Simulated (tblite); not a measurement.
# C₃H₄Si: frequency calculation

System: C₃H₄Si, multiplicity 3, SMILES C#C[C][SiH3].
Method: GFN1-xTB, U-SCC (tblite 0.8.0).

The geometry was optimised with GFN1-xTB.

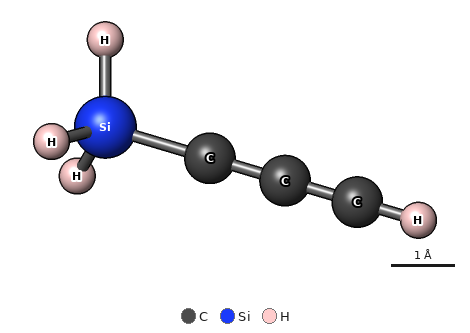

Figure 1. The input geometry (ball-and-stick view, seen at a tilt).

Input file (job.py):
```python
# GFN1-xTB harmonic vibrations
import json
import numpy as np
from tblite.interface import Calculator
from tblite.interface import symbols_to_numbers
from ase.data import atomic_masses

symbols = list(map(str, np.loadtxt("molecule.xyz", skiprows=2, usecols=0, dtype=str, ndmin=1)))
numbers = np.array(symbols_to_numbers(symbols))
positions = np.loadtxt("molecule.xyz", skiprows=2, usecols=(1, 2, 3), ndmin=2) / 0.52917721

calc = Calculator("GFN1-xTB", numbers, positions, charge=0, uhf=2)
calc.set("verbosity", 0)
calc.set("accuracy", 0.01)
calc.add("spin-polarization", 1.0)
wfn = calc.singlepoint()
h = 0.005  # bohr
n = positions.size
H, D = np.zeros((n, n)), np.zeros((n, 3))
for a in range(n):
    g, d = [], []
    for sign in (1, -1):
        x = positions.ravel().copy()
        x[a] += sign * h
        calc.update(x.reshape(-1, 3))
        y = calc.singlepoint()
        g.append(y.get('gradient').ravel())
        d.append(y.get('dipole'))
    H[a], D[a] = (g[0] - g[1]) / (2 * h), (d[0] - d[1]) / (2 * h)
mass = np.repeat(atomic_masses[numbers], 3)
H = (H + H.T) / 2 / np.sqrt(np.outer(mass, mass))
# project out translations and rotations
com = positions - atomic_masses[numbers] @ positions / atomic_masses[numbers].sum()
T = [np.tile(v, len(numbers)) for v in np.eye(3)] + [np.cross(com, v).ravel() for v in np.eye(3)]
U, sv, _ = np.linalg.svd((np.array(T) * np.sqrt(mass)).T)
Q = U[:, (sv > 1e-3 * sv.max()).sum():]
w, V = np.linalg.eigh(Q.T @ H @ Q)
freq = np.sign(w) * np.sqrt(np.abs(w)) * 5140.487
inten = (((Q @ V).T / np.sqrt(mass)) @ D) ** 2
inten = inten.sum(axis=1) * 974.88
print(f"E = {wfn.get('energy'):.8f} Eh, max gradient {np.abs(wfn.get('gradient')).max():.2e} Eh/bohr")
print("mode   frequency/cm^-1   IR/(km/mol)")
for i, (v, s) in enumerate(zip(freq, inten), 1):
    print(f"{i:4d} {v:14.2f} {s:14.3f}")
zpe = freq[freq > 0].sum() / 2 / 219474.63
print(f"imaginary modes: {(freq < -10).sum()}, zero-point energy {zpe:.6f} Eh = {zpe * 627.5095:.4f} kcal/mol")
out = {k: np.asarray(wfn.get(k)).tolist() for k in ("energy", "gradient", "charges", "dipole", "orbital-energies", "orbital-occupations")}
out.update(symbols=symbols, positions=(positions * 0.529177210903).tolist(), frequencies=freq.tolist(), intensities=inten.tolist(), zpe=zpe)
json.dump(out, open("results.json", "w"))
```

File molecule.xyz:
```
8

C      0.080280     1.474124    -2.260439
C      0.043172     0.791830    -1.214252
C      0.004932     0.081838    -0.125681
Si    -0.049455    -0.906034     1.389387
H      0.112619     2.051351    -3.146070
H     -0.761247    -0.164117     2.412860
H      1.307059    -1.175189     1.827777
H     -0.737359    -2.153813     1.116428
```

Launched with:
```bash
python job.py
```

What the program printed:
```
E = -10.19745061 Eh, max gradient 2.66e-05 Eh/bohr
mode   frequency/cm^-1   IR/(km/mol)
   1         120.48          2.135
   2         120.66          2.142
   3         345.19          8.399
   4         345.28          8.397
   5         443.07         22.485
   6         443.21         22.452
   7         563.65        158.150
   8         563.87        158.273
   9         568.93         31.164
  10         831.44        709.268
  11         849.49        212.579
  12         849.82        212.432
  13        1427.68         40.193
  14        1749.34          7.160
  15        2222.97         52.932
  16        2224.42        327.194
  17        2224.57        327.087
  18        3346.35         12.082
imaginary modes: 0, zero-point energy 0.043833 Eh = 27.5056 kcal/mol
```

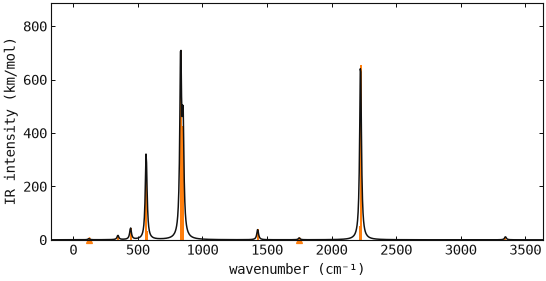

Figure 2. Harmonic infrared spectrum, unscaled: sticks (degenerate modes added up, dark ones marked on the axis) with a Lorentzian envelope of 16 cm⁻¹ full width, scaled to the tallest stick. 18 modes from 120 to 3346 cm⁻¹, none imaginary. The strongest line is at 831 cm⁻¹ (709 km/mol).

Key numbers:

- outcome: converged
- total energy: −10.197451 hartree
- basis functions: 29
- largest force: 0.002 eV/Å
- zero-point energy: 0.043833 hartree
- dipole moment: 1.26 D
- wavenumbers, lowest and highest: 120 and 3346 cm⁻¹
- hardware: 1 thread of Intel Xeon @ 2.70GHz, 189 GiB of memory available, shared host
- wall time: 0.88 s
- peak memory: 0.067 GiB
